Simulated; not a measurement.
## The Al2SSe monolayer between two gates

Wanted: Fermi level and gate voltage of the Al2SSe monolayer as it is charged.

Main program and level: unnamed code; plane-wave DFT, PBE-D3(BJ), built-in PAW.

## (1) Starting point

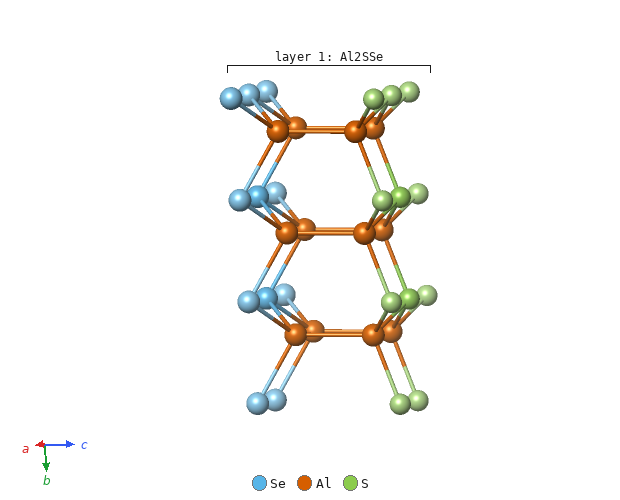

Start, viewed from the side, with the c axis across the page; selenium blue, aluminium orange, sulfur green. 1×2×1 cells are drawn. Some periodic images of atoms are drawn too.

The cell holds 4 atoms: 1 Se, 2 Al and 1 S. Its edges and angles: a = 3.689 Å, b = 3.689 Å, c = 39.951 Å, α = 90.0°, β = 90.0°, γ = 120.0°. Vacuum lies along c.

## (2) Relaxation

The starting cell is a guess, so the in-plane lattice and the atoms are relaxed first, with the slab cut off from its images along the normal.

Contents of input.yaml:

```yaml
crystal:
  lattice:
    - [3.6894, 0.0, 0.0]
    - [-1.8447, 3.1951141247, 0.0]
    - [0.0, 0.0, 39.9508750211]
  atoms:
    - { symbol: Se, position: [0.3333333333, 0.6666666667, 0.4442956504] }
    - { symbol: Al, position: [0.0, 0.0, 0.4740851334] }
    - { symbol: Al, position: [0.0, 0.0, 0.5346595262] }
    - { symbol: S, position: [0.3333333333, 0.6666666667, 0.5557043496] }
  periodic: [true, true, false]
kpoints:
  mp_grid: { grid: [12, 12, 1] }
hamiltonian:
  xc: pbe
  dispersion: d3bj
scf:
  occupations: { method: fermi_dirac, width: 0.05 }
  convergence: { dr2_threshold: 1.0e-09 }
relax:
  f_tol: 0.004
  max_steps: 90
  cell: {}
output:
  write_potential: true
  write_density: true
  volumetric_format: npy
```

On the command line:

```bash
dft run input.yaml --threads 4 --pin off --max-ram 6144MiB --backend cpu --events-out ev --progress --plain --runs-dir out
```

Numbers of over 12 decimals in the logs are rounded to 6 here.

Log:

```text
Warning: relax.cell: scf.convergence.dr2_threshold = 1e-9 eV is looser than the 1.91545388823e-10 eV advised for a relaxation that steers and ends on the stress (1e-10 eV for each atom of the cell: 4, times the square of relax.cell.stress_2d_tol = 0.05 N/m over 14.5 Å (the atoms' height at the walk's start and 5 Å past either face), 3.460e-2 GPa, over a crystal's default 0.05). What an SCF threshold leaves in a stress goes as its square root, and in the free energy as the threshold itself, and one threshold admits the most on a small cell: [figures from the program's tests cut] Set scf.convergence.dr2_threshold to 1.91545388823e-10 eV or tighter. [rest of the remark cut]
Engine: dft, aarch64-unknown-linux-gnu
Pseudopotentials: kind: paw
Pseudopotential: Se, paw, valence charge 16, recommended cutoff 420 eV (normal), Se.paw
Pseudopotential: Al, paw, valence charge 3, recommended cutoff 420 eV (normal), Al.paw
Pseudopotential: S, paw, valence charge 6, recommended cutoff 420 eV (normal), S.paw
Functional definition: PBE
  parameter kappa = 0.804
  parameter beta = 0.066725
  exchange = pbe_x(kappa = kappa, mu = beta*pi^2/3)
  correlation = pbe_c(beta = beta)
Crystal: 4 atoms, lattice volume = 470.943 Å³
Basis set: ecut = 420 eV, 9217 PW (Γ), exchange–correlation on 50×50×540 points (8 copies of the dense FFT grid, shifted against one another)
Bands: 18, of which v1, the nominal top of the filled ones, is band 14 counted from 1 (13 counted from 0)
Symmetry: 6 space group operations
Space group: P3m1 (ITA 156), of the structure as read, at distance tolerance 7.8e-5 Å
k-points: 19 of 144 (time reversal used)
Non-local potential: Se, projectors of the file, l = 0: 2, l = 1: 2, l = 2: 3, l = 3: 1
Non-local potential: Al, projectors of the file, l = 0: 2, l = 1: 2, l = 2: 1
Non-local potential: S, projectors of the file, l = 0: 2, l = 1: 2, l = 2: 2
PAW form: soft (Blöchl's): semilocal exchange-correlation on the pseudo side does not see the compensation charge
PAW one-centre angular grid: Se, 590 points (default); XC on 64 Gauss nodes
PAW one-centre angular grid: Al, 110 points (default); XC on 64 Gauss nodes
PAW one-centre angular grid: S, 110 points (default); XC on 64 Gauss nodes
Initial density: superposition of atomic densities (neutral atoms: chi_scale 0, normalization atom), corrected by the library's trained network
Initial wavefunctions: pseudopotential atomic-orbital guess
Functional: x = pbe(κ = 0.804, μ = 0.219515), c = pbe(β = 0.066725)
SCF iter   1: F=—  HF=-7449.945703 eV  |F-HF|=—  |Δ(HF+E_count)|=         —  Δρ=1.07e-3  dr2=1.51e-2  ethr=1.77e-3  ⟨swp⟩=13.7  Hψ=3058  notcnv=0
preconditioner: auto → Resta (q_TF=auto, 1.704 Å⁻¹)  ε∞=1.6  [insulator: Δε(μ)=1.632 eV  Ē_g=9.251 eV  σ=0.050 eV  W_gap=1.00  n_scr=20 (ndim 8)  ℏωp=7.3 eV  f_vac=0.782  D(μ)=0.00/eV (n_scr^D=0)  ε∞_Penn≈1.6  vacuum switching on, ρ_ref=6.2e-3 e/Å³]
SCF iter   2: F=—  HF=-7449.943497 eV  |F-HF|=—  |Δ(HF+E_count)|=   2.21e-3  Δρ=4.56e-4  dr2=3.08e-3  ethr=5.38e-5  ⟨swp⟩=3.6  Hψ=879  notcnv=0
SCF iter   3: F=—  HF=-7449.943419 eV  |F-HF|=—  |Δ(HF+E_count)|=   7.81e-5  Δρ=2.52e-4  dr2=4.79e-4  ethr=1.10e-5  ⟨swp⟩=2.2  Hψ=498  notcnv=0
SCF iter   4: F=—  HF=-7449.943939 eV  |F-HF|=—  |Δ(HF+E_count)|=   5.20e-4  Δρ=1.42e-4  dr2=5.63e-4  ethr=1.71e-6  ⟨swp⟩=2.6  Hψ=560  notcnv=0
SCF iter   5: F=—  HF=-7449.943958 eV  |F-HF|=—  |Δ(HF+E_count)|=   1.96e-5  Δρ=5.56e-5  dr2=1.33e-5  ethr=1.71e-6  ⟨swp⟩=2.5  Hψ=441  notcnv=0
SCF iter   6: F=—  HF=-7449.943960 eV  |F-HF|=—  |Δ(HF+E_count)|=   2.40e-6  Δρ=1.42e-5  dr2=1.52e-6  ethr=4.75e-8  ⟨swp⟩=3.1  Hψ=679  notcnv=0
SCF iter   7: F=—  HF=-7449.943970 eV  |F-HF|=—  |Δ(HF+E_count)|=   9.53e-6  Δρ=4.03e-6  dr2=7.25e-8  ethr=5.43e-9  ⟨swp⟩=2.9  Hψ=611  notcnv=0
SCF iter   8: F=—  HF=-7449.943970 eV  |F-HF|=—  |Δ(HF+E_count)|=   2.86e-7  Δρ=1.37e-6  dr2=8.75e-9  ethr=2.59e-10  ⟨swp⟩=3.3  Hψ=700  notcnv=0
SCF iter   9: F=-7449.943970 eV  HF=-7449.943970 eV  |F-HF|=6.99e-10  |Δ(HF+E_count)|=   5.93e-8  Δρ=2.21e-7  dr2=3.52e-10  ethr=3.57e-12  ⟨swp⟩=9.9  Hψ=2796  notcnv=0
SCF 1 converged in 9 iterations: F = -7449.943970 eV  dr2 = 3.52e-10
  greatest PAW one-centre occupation: 1.000 electrons in one spin orbital (limit 2), on the Se atom at site 0 (counted from 0), in its partial waves of l = 2
relax step   1: F+E_penalty+E_count = -7449.94397036 eV  Δ(F+E_penalty+E_count) = +0.000e0 eV  max|allowed force component| = 1.222e0 eV/Å  Δτ_max = 0.0000 Å  P = +0.801 N/m  Ω = 470.943 Å³  fix = [c, alpha, beta]  reactions: c +0.000 N/m  (9 SCF iters, accepted)
Crystal: 4 atoms, lattice volume = 462.199 Å³
Basis set: ecut = 420 eV, 8857 PW (Γ), exchange–correlation on 50×50×540 points (8 copies of the dense FFT grid, shifted against one another)
Initial density: handed on by an earlier stage of this run
Initial wavefunctions: those handed on with the density
iter 1 solved again at ethr=5.63e-4 eV; its pass at ethr=3.10e-3 eV (dr2=1.58e-1 eV) is discarded
SCF iter   1: F=—  HF=-7450.167697 eV  |F-HF|=—  |Δ(HF+E_count)|=         —  Δρ=3.77e-3  dr2=1.48e-1  ethr=5.63e-4  ⟨swp⟩=1.7  Hψ=3303  notcnv=0
preconditioner: auto → Resta (q_TF=auto, 1.710 Å⁻¹)  ε∞=1.6  [insulator: Δε(μ)=1.965 eV  Ē_g=9.191 eV  σ=0.050 eV  W_gap=1.00  n_scr=20 (ndim 8)  ℏωp=7.3 eV  f_vac=0.774  D(μ)=0.00/eV (n_scr^D=0)  ε∞_Penn≈1.6  vacuum switching on, ρ_ref=6.1e-3 e/Å³]
SCF iter   2: F=—  HF=-7450.147340 eV  |F-HF|=—  |Δ(HF+E_count)|=   2.04e-2  Δρ=1.98e-3  dr2=5.32e-2  ethr=5.29e-4  ⟨swp⟩=4.5  Hψ=834  notcnv=0  defer=1
SCF iter   3: F=—  HF=-7450.139061 eV  |F-HF|=—  |Δ(HF+E_count)|=   8.28e-3  Δρ=1.14e-3  dr2=8.39e-3  ethr=1.90e-4  ⟨swp⟩=4.1  Hψ=696  notcnv=0
SCF iter   4: F=—  HF=-7450.140032 eV  |F-HF|=—  |Δ(HF+E_count)|=   9.71e-4  Δρ=6.61e-4  dr2=1.01e-2  ethr=3.00e-5  ⟨swp⟩=2.9  Hψ=678  notcnv=0
SCF iter   5: F=—  HF=-7450.138724 eV  |F-HF|=—  |Δ(HF+E_count)|=   1.31e-3  Δρ=2.01e-4  dr2=2.29e-4  ethr=3.00e-5  ⟨swp⟩=2.2  Hψ=471  notcnv=0
SCF iter   6: F=—  HF=-7450.138722 eV  |F-HF|=—  |Δ(HF+E_count)|=   2.14e-6  Δρ=7.92e-5  dr2=7.52e-5  ethr=8.19e-7  ⟨swp⟩=2.8  Hψ=694  notcnv=0
SCF iter   7: F=—  HF=-7450.138635 eV  |F-HF|=—  |Δ(HF+E_count)|=   8.68e-5  Δρ=2.98e-5  dr2=7.78e-6  ethr=2.69e-7  ⟨swp⟩=2.6  Hψ=510  notcnv=0
SCF iter   8: F=—  HF=-7450.138632 eV  |F-HF|=—  |Δ(HF+E_count)|=   2.92e-6  Δρ=5.63e-6  dr2=2.99e-7  ethr=2.78e-8  ⟨swp⟩=2.9  Hψ=571  notcnv=0
SCF iter   9: F=—  HF=-7450.138643 eV  |F-HF|=—  |Δ(HF+E_count)|=   1.15e-5  Δρ=8.53e-7  dr2=4.46e-9  ethr=1.07e-9  ⟨swp⟩=3.3  Hψ=645  notcnv=0
[...]
preconditioner: auto → Resta (q_TF=auto, 1.712 Å⁻¹)  ε∞=1.6  [insulator: Δε(μ)=2.061 eV  Ē_g=9.142 eV  σ=0.050 eV  W_gap=1.00  n_scr=20 (ndim 8)  ℏωp=7.4 eV  f_vac=0.774  D(μ)=0.00/eV (n_scr^D=0)  ε∞_Penn≈1.6  vacuum switching on, ρ_ref=6.1e-3 e/Å³]
SCF iter   2: F=—  HF=-7450.143167 eV  |F-HF|=—  |Δ(HF+E_count)|=   4.98e-4  Δρ=3.90e-4  dr2=3.33e-3  ethr=1.53e-5  ⟨swp⟩=2.7  Hψ=539  notcnv=0
SCF iter   3: F=—  HF=-7450.142713 eV  |F-HF|=—  |Δ(HF+E_count)|=   4.54e-4  Δρ=1.94e-4  dr2=3.81e-4  ethr=1.19e-5  ⟨swp⟩=2.0  Hψ=420  notcnv=0
SCF iter   4: F=—  HF=-7450.142681 eV  |F-HF|=—  |Δ(HF+E_count)|=   3.27e-5  Δρ=1.05e-4  dr2=1.42e-4  ethr=1.36e-6  ⟨swp⟩=2.4  Hψ=595  notcnv=0
SCF iter   5: F=—  HF=-7450.142662 eV  |F-HF|=—  |Δ(HF+E_count)|=   1.83e-5  Δρ=3.06e-5  dr2=3.76e-6  ethr=5.06e-7  ⟨swp⟩=2.3  Hψ=458  notcnv=0
SCF iter   6: F=—  HF=-7450.142576 eV  |F-HF|=—  |Δ(HF+E_count)|=   8.62e-5  Δρ=6.71e-6  dr2=6.82e-7  ethr=1.34e-8  ⟨swp⟩=3.1  Hψ=631  notcnv=0
SCF iter   7: F=—  HF=-7450.142587 eV  |F-HF|=—  |Δ(HF+E_count)|=   1.03e-5  Δρ=2.24e-6  dr2=4.18e-8  ethr=2.43e-9  ⟨swp⟩=2.3  Hψ=500  notcnv=0
SCF iter   8: F=—  HF=-7450.142587 eV  |F-HF|=—  |Δ(HF+E_count)|=   1.16e-8  Δρ=4.67e-7  dr2=1.29e-9  ethr=1.49e-10  ⟨swp⟩=3.3  Hψ=736  notcnv=0
SCF iter   9: F=-7450.142587 eV  HF=-7450.142587 eV  |F-HF|=2.18e-11  |Δ(HF+E_count)|=  9.00e-10  Δρ=1.63e-7  dr2=2.73e-10  ethr=3.57e-12  ⟨swp⟩=10.6  Hψ=2332  notcnv=0
SCF 3 converged in 9 iterations: F = -7450.142587 eV  dr2 = 2.73e-10
relax step   3: F+E_penalty+E_count = -7450.14258651 eV  Δ(F+E_penalty+E_count) = -3.943e-3 eV  max|allowed force component| = 6.541e-2 eV/Å  Δτ_max = 0.0310 Å  P = -0.105 N/m  Ω = 458.852 Å³  energy of the carried Pulay correction = +3.379e-4 eV  fix = [c, alpha, beta]  reactions: c -0.000 N/m  (9 SCF iters, accepted)
[...]
relax step   4: F+E_penalty+E_count = -7450.14275122 eV  Δ(F+E_penalty+E_count) = -1.647e-4 eV  max|allowed force component| = 1.294e-2 eV/Å  Δτ_max = 0.0024 Å  P = -0.041 N/m  Ω = 458.704 Å³  energy of the carried Pulay correction = +3.420e-4 eV  fix = [c, alpha, beta]  reactions: c -0.000 N/m  (7 SCF iters, accepted)
[...]
relax step   5: F+E_penalty+E_count = -7450.14277330 eV  Δ(F+E_penalty+E_count) = -2.208e-5 eV  max|allowed force component| = 4.374e-3 eV/Å  Δτ_max = 0.0012 Å  P = -0.001 N/m  Ω = 458.382 Å³  energy of the carried Pulay correction = +3.512e-4 eV  fix = [c, alpha, beta]  reactions: c -0.000 N/m  (6 SCF iters, accepted)
[...]
relax step   6: F+E_penalty+E_count = -7450.14277361 eV  Δ(F+E_penalty+E_count) = -3.076e-7 eV  max|allowed force component| = 1.343e-3 eV/Å  Δτ_max = 0.0004 Å  P = +0.002 N/m  Ω = 458.399 Å³  energy of the carried Pulay correction = +3.507e-4 eV  fix = [c, alpha, beta]  reactions: c +0.000 N/m  (5 SCF iters, accepted)
Initial wavefunctions: pseudopotential atomic-orbital guess (no wavefunctions were taken with the density)
iter 1 solved again at ethr=6.60e-7 eV; its pass at ethr=3.10e-3 eV (dr2=1.85e-4 eV) is discarded
SCF iter   1: F=—  HF=-7450.142561 eV  |F-HF|=—  |Δ(HF+E_count)|=         —  Δρ=6.18e-6  dr2=3.12e-8  ethr=6.60e-7  ⟨swp⟩=5.0  Hψ=4221  notcnv=0
eigensolver tolerance schedule: the retry pair's looser diagonalisation over-reported the residual by 5926.97 of it (diagonalisation noise at an unbounded share of the residual, at the tolerance the schedule requests for it); recorded, not acted on — ethr = c·dr2/N_el stays at c = 1.0e-1
preconditioner: auto → Resta (q_TF=auto, 1.712 Å⁻¹)  ε∞=1.6  [insulator: Δε(μ)=2.065 eV  Ē_g=9.142 eV  σ=0.050 eV  W_gap=1.00  n_scr=20 (ndim 8)  ℏωp=7.4 eV  f_vac=0.775  D(μ)=0.00/eV (n_scr^D=0)  ε∞_Penn≈1.6  vacuum switching on, ρ_ref=6.1e-3 e/Å³]
SCF iter   2: F=—  HF=-7450.142481 eV  |F-HF|=—  |Δ(HF+E_count)|=   7.96e-5  Δρ=3.06e-6  dr2=1.30e-8  ethr=1.11e-10  ⟨swp⟩=5.1  Hψ=1134  notcnv=0
SCF iter   3: F=—  HF=-7450.142481 eV  |F-HF|=—  |Δ(HF+E_count)|=   6.78e-8  Δρ=1.30e-6  dr2=1.45e-8  ethr=4.63e-11  ⟨swp⟩=2.1  Hψ=609  notcnv=0
SCF iter   4: F=—  HF=-7450.142481 eV  |F-HF|=—  |Δ(HF+E_count)|=   8.69e-9  Δρ=5.69e-7  dr2=5.10e-9  ethr=4.63e-11  ⟨swp⟩=2.7  Hψ=486  notcnv=0
SCF iter   5: F=-7450.142481 eV  HF=-7450.142481 eV  |F-HF|=7.24e-10  |Δ(HF+E_count)|=  7.12e-10  Δρ=2.85e-7  dr2=1.52e-10  ethr=3.57e-12  ⟨swp⟩=13.4  Hψ=2913  notcnv=0
SCF 7 converged in 5 iterations: F = -7450.142481 eV  dr2 = 1.52e-10
relax step   7: F+E_penalty+E_count = -7450.14248132 eV  Δ(F+E_penalty+E_count) = +2.923e-4 eV  max|allowed force component| = 1.356e-3 eV/Å  Δτ_max = 0.0000 Å  P = -0.003 N/m  Ω = 458.399 Å³  fix = [c, alpha, beta]  reactions: c -0.000 N/m  stress off target by 2.85e-3 N/m on what of the cell is left free  SCF on the basis re-selected at this cell (its energy is not comparable with the rows above)  (5 SCF iters)
basis re-selected at this cell: Δ(F+E_penalty+E_count) = +2.923e-4 eV, ΔP = -0.005 N/m vs the last step (what re-selecting the basis moved, of the pressure what is left beyond the Pulay correction that the steps carried, after the strain that the cell walked since its last selection, with what the two solves' SCF thresholds leave and, on support functions, any second-order correction that the steps lacked; it is no m [...]
SCF converged after 5 iterations
Free energy (F): -7450.142481 eV
Harris-Foulkes:  -7450.142481 eV  (|F-HF|=7.24e-10)
Internal energy: -7450.142481 eV  (E = F + TS)
E sigma→0 (E₀):  -7450.142481 eV
Fermi energy:    -4.963454 eV
--- Per-component energies (eV) ---
  E_band       = -721.163520
  E_kinetic    = 271.247161
  E_local      = -50168.179082  (includes V_loc(G=0)·N_el)
  E_nonlocal   = -546.863262
  E_hartree    = 24879.225236
  E_xc         = -280.622350
  E_vxc        = -243.196697  (∫ρ·V_xc dr)
  E_paw        = -3446.002271  (= ΣΔE_a)
  E_vpaw       = 207.378162  (= ΣTr[D̂ρ^β])
  E_aug_tail   = -0.000585  (compensation charges beyond the density's cutoff)
  E_ewald      = 21841.907289
  E_disp       = -0.854618  (pairwise vdW)
  E_smearing   = -0.000000  (= −TS)
  E_closure    = -0.000000  (closes the sum)
  Σ components = -7450.142481   (vs F -7450.142481, Δ=0.00e0)
--- Forces (eV/Å), atoms counted from 1 ---
  atom   1  Se     0.00000000    -0.00000000    -0.00128686
  atom   2  Al     0.00000000     0.00000000     0.00135532
  atom   3  Al     0.00000000     0.00000000    -0.00039981
  atom   4  S      0.00000000    -0.00000000     0.00032834
  max |Σ_I F_I| component: 3.02e-6 eV/Å
--- 2D stress c σ (N/m, compression-positive) ---
       -0.002849       0.000000       0.000000
       -0.000000      -0.002849      -0.000000
        0.000000      -0.000000      -0.000000
  P = ½ c Tr σ = -0.0028 N/m
--- Band table (eV; the first three rows and the last of 19) ---
  k-point 0: bands = [... 10 lower, -7.5006, -6.2520, -6.2520, -6.2486, -2.8209, -1.8700, -0.6240, -0.6240]
  k-point 1: bands = [... 10 lower, -7.5834, -6.8109, -6.3640, -6.1524, -2.4492, -1.4900 (-1.4900°), -0.9508, -0.4773]
  k-point 2: bands = [... 10 lower, -7.8357, -7.7929, -6.6405, -6.0691, -2.1130, -1.7441, -0.5484, -0.4573]
  k-point 18: bands = [... 10 lower, -9.6786, -8.2528, -7.5372, -6.8344, -3.9297, -1.6557, -1.4352, -0.6271]
  ° read free of the cell's end (the report's vacuum.weakly_bound_levels)
--- Relaxed structure (6 steps of the walk, 6 accepted, 1 SCFs on fresh bases) ---
  F+E_penalty+E_count = -7450.14248132 eV   max|allowed force component| = 1.356e-3 eV/Å   (the final SCF, on the basis selected at the relaxed cell)
  cell:  # Å, volume = 458.3994 Å³
    - [3.639934, 0, 0]
    - [-1.819967, 3.152276, 0]
    - [0, 0, 39.9508750211]
  atoms:
    - { symbol: Se, position: [0.333333, 0.666667, 0.440706] }
    - { symbol: Al, position: [0, -3.700743415524894e-17, 0.471193] }
    - { symbol: Al, position: [0, -3.700743415524894e-17, 0.535530] }
    - { symbol: S, position: [0.333333, 0.666667, 0.561316] }
```

The job ended after 51 s (4 threads of Arm Neoverse N1, shared host; peak memory 0.74 GiB; 3.3 min of CPU time).

The steps of the relaxation:

| step | energy less that of the first step (eV) | largest force component (eV/Å) | volume (Å³) |
| --- | --- | --- | --- |
| 1 | 0.0000 | 1.2222 | 470.94 |
| 2 | -0.1947 | 0.1690 | 462.20 |
| 3 | -0.1986 | 0.0654 | 458.85 |
| 4 | -0.1988 | 0.0129 | 458.70 |
| 5 | -0.1988 | 0.0044 | 458.38 |
| 6 | -0.1988 | 0.0013 | 458.40 |
| 7* | -0.1985 | 0.0014 | 458.40 |

Relaxation steps marked * repeat the geometry before them on a plane-wave basis chosen anew for their cell, so energy and pressure can jump there.

Forces are held to the 6 operations that the run works with; a distortion that breaks them can't arise in this run.

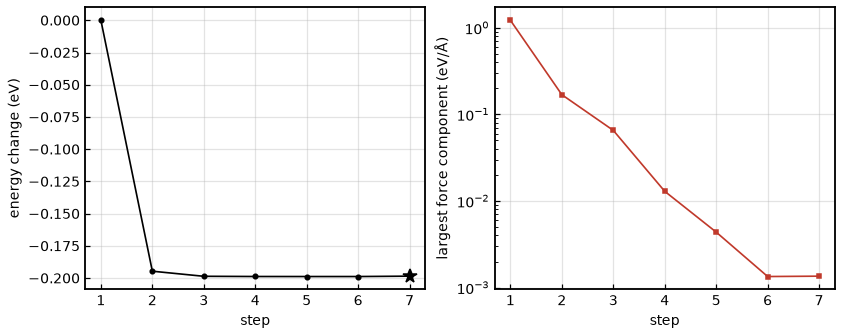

Energy and largest force along the relaxation. Stars mark steps on a basis chosen anew.

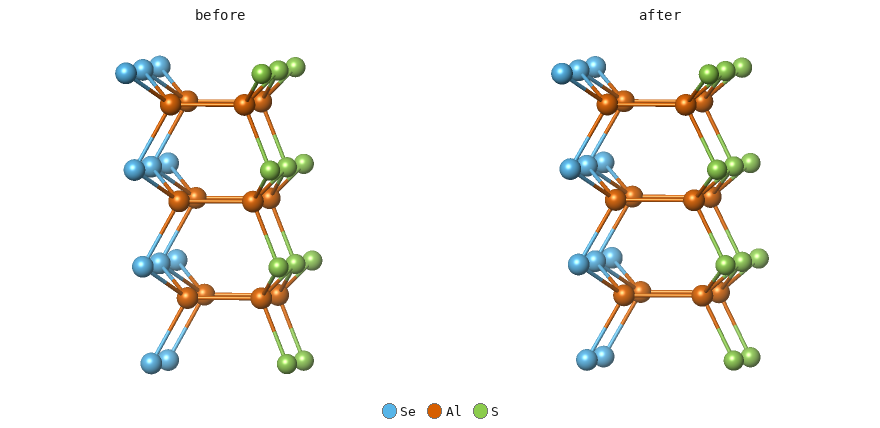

The structure before and after the relaxation, drawn at the same scale.

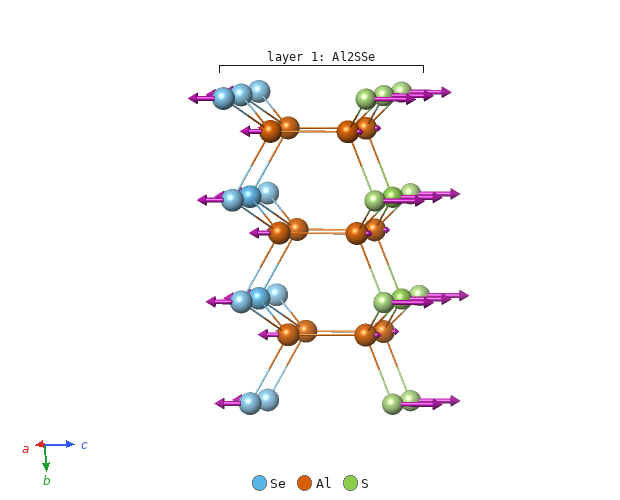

Displacements in the relaxation, exaggerated, measured against the changing cell; the longest in the cell stands for 0.22 Å. 1×2×1 cells are drawn. Some periodic images of atoms are drawn too.

| cell as run | before | after | change |
| --- | --- | --- | --- |
| a (Å) | 3.689 | 3.640 | -1.3 % |
| b (Å) | 3.689 | 3.640 | -1.3 % |

The atoms that moved most (Å, along periodic axes as changes of fractional coordinates times the final cell, across vacuum about the mean position):

| atom | dx | dy | dz | length |
| --- | --- | --- | --- | --- |
| S4 | 0.000 | 0.000 | 0.224 | 0.224 |
| Se1 | 0.000 | 0.000 | -0.143 | 0.143 |
| Al2 | 0.000 | 0.000 | -0.116 | 0.116 |
| Al3 | 0.000 | 0.000 | 0.035 | 0.035 |

Final coordinates:

```xyz
4
Lattice="3.6399 0.0000 0.0000 -1.8200 3.1523 0.0000 0.0000 0.0000 39.9509" Properties=species:S:1:pos:R:3
Se    0.0000    2.1015   17.6066
Al    0.0000    0.0000   18.8246
Al    0.0000    0.0000   21.3949
S     0.0000    2.1015   22.4251
```

Numbers from this step:

| Item | Value |
| --- | --- |
| gap on the k-mesh | 2.065 eV |

The lattice constant a goes from 3.689 to 3.640 Å.

[end of part 1 of 3]

[Logs are printed without paths, hosts, clocks, repeated set-up lines and the standing remarks that a program may print on its own settings, such as how far it seeks lower states.]

[Hosts, paths, dates, database ids (printed as entryN), source tags and the programs' standing remarks are cut or masked in the printed files.]

[Maps of the electrostatic potential energy from the program leave out the sawtooth potential of an applied field or a dipole correction, so their vacuum need not be flat; planar profiles and work functions include it.]
